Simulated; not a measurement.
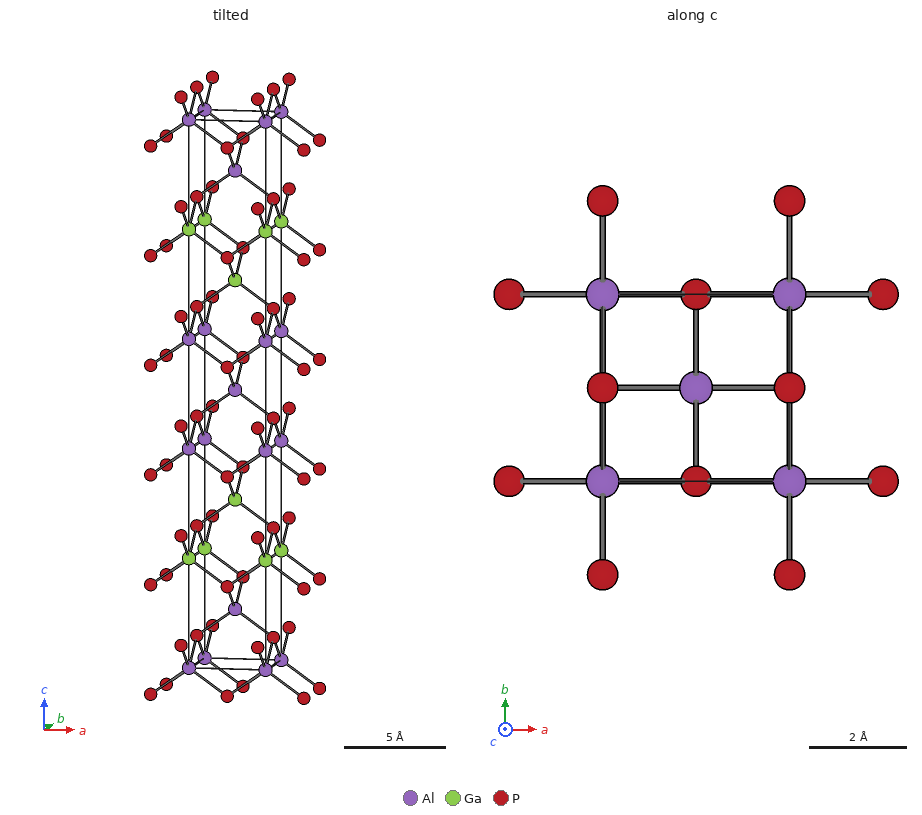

Ball-and-stick drawing of the structure, looking slightly off an axis and along the c axis. The conventional unit cell is drawn as a box. Some atoms of the next cells are drawn as well.

Al3Ga2P5, space group I-4m2 (No. 119), a = 3.894 Å, b = 3.894 Å, c = 27.532 Å, α = 90.00°, β = 90.00°, γ = 90.00°. The structure comes from a structure type filled with these elements by a generator (whether the compound takes this form wasn't checked). Earlier steps of the study, as a rule a relaxation of our own, may have changed the cell and positions, so they can lie some per cent off the listed ones. It went into a calculation with the program.

This one geometry was computed with an electronic-structure code (DFT, plane waves, PAW) at three levels of theory: PBE, r2SCAN and PBEsol.

Which level gives the highest pressure at this volume, and what does that say about its equilibrium volume?

Answer. Highest: PBE (0.0 GPa), which points to the largest equilibrium volume. Lowest, with the smallest volume: r2SCAN (-1.8 GPa) and PBEsol (-2.2 GPa). Levels within 0.5 GPa of each other can't be told apart.

How does the band gap change with the level of theory?

Answer. PBEsol: a gap of 1.46 eV, indirect; PBE: a gap of 1.60 eV, indirect; r2SCAN: a gap of 1.90 eV, indirect.

Collect the results in a table.

Answer.
| level | cutoff (eV) | k-mesh of the run's cell | gap (eV) | pressure (GPa) |
| --- | --- | --- | --- | --- |
| PBE | 420 | 10×10×10 | 1.60 | 0.0 |
| r2SCAN | 500 | 10×10×10 | 1.90 | -1.8 |
| PBEsol | 420 | 10×10×10 | 1.46 | -2.2 |

Gaps are taken on the k-mesh, the band path or extra points of each run.

Wall times with 10 atoms in the input: PBE single point, 2.5 min; PBEsol single point, 3 min; r2SCAN single point, 3.9 min. They ran on 4 threads of Intel Xeon Platinum 8375C (Ice Lake). Launch command: `dft run input.yaml --threads 4 --pin off --max-ram 8192MiB --backend cpu --events-out ev --progress --plain --runs-dir out`. This isn't a like-for-like benchmark. The hosts were shared, and the program was a development build.
